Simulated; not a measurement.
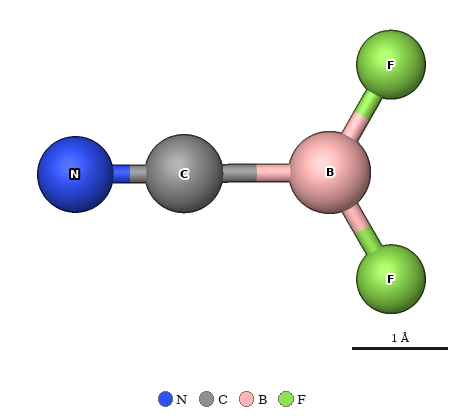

Fig. 1: The input geometry (ball-and-stick view, seen on its broad side).

**Single-point calculation of CBF$_{2}$N (charge −1)**

- system: CBF$_{2}$N, charge −1, multiplicity 2
- method: HF/3-21G, UHF

The geometry is that of the parent species in another charge or spin state. The geometry comes from this level: PBE0-D4/def2-TZVP.

## Input
```yaml
crystal:
  periodic: [false, false, false]
  atoms:
    - {symbol: "N", position_ang: [-0.715100, 1.789700, 0.801000]}
    - {symbol: C, position_ang: [-0.319400, 0.804800, 0.359300]}
    - {symbol: B, position_ang: [0.212000, -0.517400, -0.233800]}
    - {symbol: F, position_ang: [1.451200, -0.872800, -0.026200]}
    - {symbol: F, position_ang: [-0.578700, -1.277900, -0.941900]}
basis:
  gaussian: {orbitals: 3-21G.json}
output: {orbitals: {seedname: orbitals}}
accuracy: high
hamiltonian: {xc: hf}
magnetization: {spin_polarized: true, initial_magnetization: 1}
total_charge: -1
```

Launch command:
```bash
dft run job.yaml --threads 1 --pin off --max-ram 3480MiB --events-out events.jsonl --progress --plain --runs-dir runs
```

## The program's output
```
Functional definition: HF
  name "HF"
  exchange = exact_x
  correlation = 0
984 factors; integrals over basis functions are off by at most 2.4e-9 eV
mean field evaluation 1: about -8547.7266 eV, gradient 2.3e1 eV
mean field evaluation 2: about -8547.7362 eV, gradient 2.3e1 eV
mean field evaluation 4: about -8550.9397 eV, gradient 2.9e0 eV
mean field evaluation 8: about -8551.1138 eV, gradient 3.4e-1 eV
mean field evaluation 16: about -8551.1265 eV, gradient 1.3e-6 eV
mean field -8551.12654330 eV, -314.2481043047 hartree, gradient 6.0e-8 eV, S^2 0.829587; 0 other end points of the search recorded, 0 dependent functions left out
reference -8551.12654330 eV, -314.2481043047 hartree; 19, 18 occupied and 26, 27 virtual orbitals, 984 factors
Total energy: -8551.12654330 eV, -314.2481043047 hartree
```

## Key numbers

```tsv
quantity	value
outcome	converged
total energy	−314.248104 hartree
basis functions	45
⟨S²⟩	0.830
SCF solution under orbital rotations	stable
HOMO (either spin)	0.76 eV
LUMO (either spin)	10.72 eV
hardware	1 thread of Arm Neoverse V2, 24 GiB of memory available, shared host
wall time	0.52 s
peak memory	0.11 GiB
```
